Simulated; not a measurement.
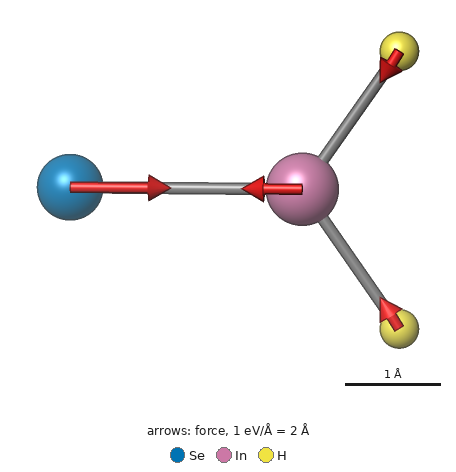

Starting geometry of InH₂Se (charge −1) with the computed forces as red arrows. Style: ball-and-stick. Shown face on.

Theory: RKS PBE0-D4/def2-TZVPD.

Input file:
```yaml
crystal:
  periodic: [false, false, false]
  atoms:
    - {symbol: Se, position_ang: [-1.908714, 0.695402, -1.187337]}
    - {symbol: In, position_ang: [0.081623, -0.029738, 0.050776]}
    - {symbol: H, position_ang: [0.723541, -1.701543, 0.072095]}
    - {symbol: H, position_ang: [1.103550, 1.035879, 1.064466]}
basis:
  gaussian: {orbitals: def2-TZVPD}
total_charge: -1
hamiltonian: {xc: pbe0, dispersion: d4}
relax: {f_tol: 0.005, max_steps: 200}
```

Launched with:
```bash
dft run in.yaml --threads 2 --pin off --events-out ev --progress --plain --max-ram 4352MiB
```

Question: What follows when this structure is relaxed?

Answer: It isn't relaxed: the largest force vector, on Se1, is 0.54 eV/Å. The atoms end up moving mostly along the starting forces (cosine between the two patterns 0.91). The atom that moves furthest after the best rigid fit is Se1 (0.033 Å). Largest moves by element: Se 0.033 Å, H 0.025 Å, In 0.009 Å. Among the contacts that change: Se1–In2 2.454 → 2.411 Å, In2–H3 1.791 → 1.772 Å. After 3 accepted moves (4 points after the start) the energy has fallen by 0.016 eV. Largest force component: 0.44 eV/Å at the start, 0.0022 eV/Å at the end. The line search rejected the trial step at point 3 of the run, counted from 0.

The PBE0-D4/def2-TZVPD run behind this (4 atoms in its input) needed 15 s of wall time on 2 threads of Arm Neoverse V2. The host was shared, so the time is rough. The program was a development build.
